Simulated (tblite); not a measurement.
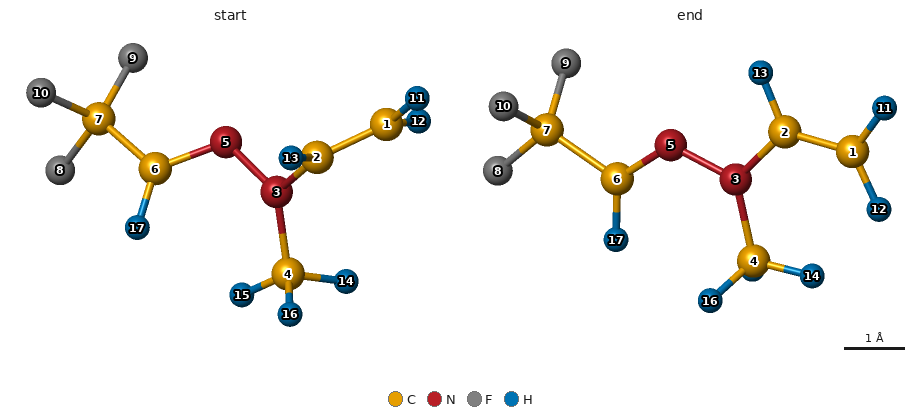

The structure of C5H7F3N2 before (left) and after (right) a relaxation, at one scale.

A ball-and-stick model, seen from a free direction.

Theory: GFN2-xTB geometry optimisation, gas phase in tblite 0.8.0. 

Q: Summarise the run.

A: H13 moves most after the best rigid fit: 1.96 Å. By element the largest moves are H 1.96 Å, C 0.63 Å, F 0.52 Å, N 0.37 Å. Among the contacts that change: N3–N5 1.411 → 1.307 Å, C2–N3 1.456 → 1.386 Å, C7–F8 1.396 → 1.344 Å, C1–H11 1.110 → 1.074 Å. Among the angles between lasting bonds that change: N3–C2–H13 121.4° → 111.0°, N5–C6–H17 120.2° → 128.0°, C1–C2–N3 120.4° → 127.8°. Among other motions, groups turn about C2–N3 by about 90°, N3–C4 by about 75°, N3–N5 by about 50°. Over 116 geometry steps the energy falls by 137.5 kJ/mol.
